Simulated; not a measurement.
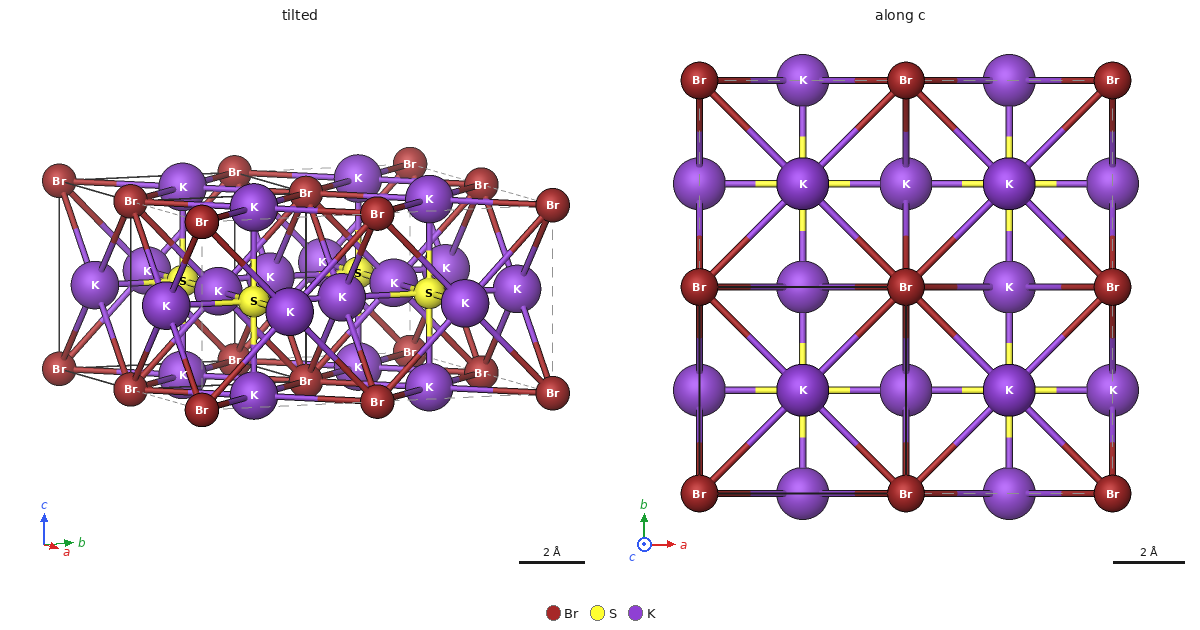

A ball-and-stick rendering, viewed slightly off an axis and along the c axis. The picture spans 2×2×1 cells, one simulation cell being drawn with solid lines.

The input file of the run:
```yaml
crystal:
  lattice:
    - [5.8324, 0.0, 0.0]
    - [0.0, 5.8324, 0.0]
    - [0.0, 0.0, 5.8324]
  atoms:
    - { symbol: Br, position: [0.0, 0.0, 0.0] }
    - { symbol: S, position: [0.5, 0.5, 0.5] }
    - { symbol: K, position: [0.5, 0.5, 0.0] }
    - { symbol: K, position: [0.5, 0.0, 0.5] }
    - { symbol: K, position: [0.0, 0.5, 0.5] }
basis:
  ecutwfc: 420
kpoints:
  mp_grid: { grid: [6, 6, 6] }
hamiltonian:
  xc: pbesol
scf:
  occupations: { method: fixed }
output:
  forces: true
  stress: true
  eigenvalues: true
elastic:
  mode: relaxed_ion
  stencil: two_point
```
Run as:
```sh
dft run input.yaml --threads 1 --pin off --max-ram 1228MiB --backend cpu --events-out ev --progress --plain --runs-dir out
```

Run with an electronic-structure code, DFT PBEsol, scalar-relativistic, plane waves, PAW and these settings: 420 eV cutoff, a 6×6×6 grid in reciprocal space, no spin polarisation.

What is the electronic character?

Answer. A semiconductor at this level, with a gap of 1.70 eV on the k-mesh (the true edges may lie between mesh points, so the gap can be somewhat smaller).

What is the computed pressure?

Answer. The computed pressure is 0.5 GPa (compressed: it would expand).

It goes back to a structure type filled with these elements by a generator (whether the compound takes this form wasn't checked). Earlier steps of the study may have refined or changed the cell and positions. It was run through an electronic-structure code as a DFT input.

Time and hardware: the PBEsol elastic-constant run behind this (5 atoms in its input) took 1.9 min (wall time) on one thread (processor not recorded). The program was a development build.
